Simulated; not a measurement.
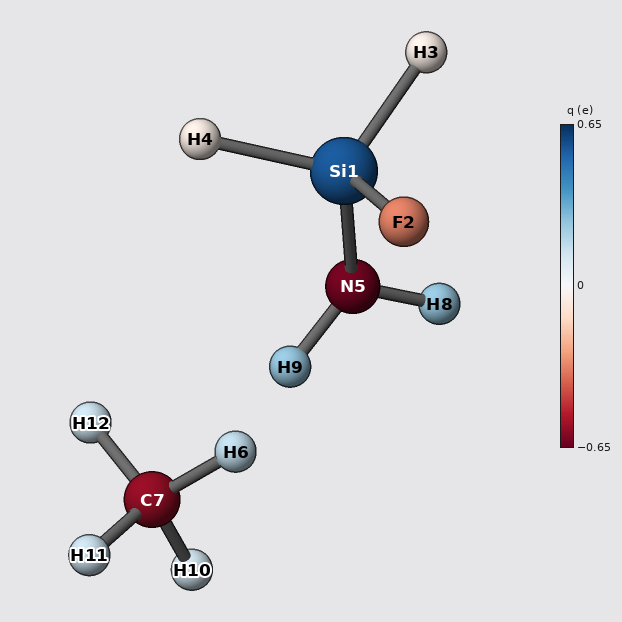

Atoms are coloured by their Mulliken charges. The computed structure is the end point of a PBE0-D4/def2-TZVP optimisation. No frequency run is at hand to confirm it as a minimum. Method: RKS PBE0-D4/def2-TZVP.

### Which atom carries the highest charge (most positive or least negative)?

Si1 (0.55 e).

### And the lowest?

N5 (−0.62 e).

List the Mulliken charges.

| atom | value (e) |
| --- | --- |
| Si1 | 0.55 |
| F2 | −0.32 |
| H3 | −0.04 |
| H4 | −0.05 |
| N5 | −0.62 |
| H6 | 0.16 |
| C7 | −0.56 |
| H8 | 0.25 |
| H9 | 0.25 |
| H10 | 0.13 |
| H11 | 0.14 |
| H12 | 0.13 |

Mulliken values depend strongly on the basis set and can even reverse the polarity of a bond.

Timing: the PBE0-D4/def2-TZVP run behind this (12 atoms in its input) took 1.9 min of wall time on 4 threads of Arm Neoverse V1. The host was shared, so the time is rough. The program was a development build.
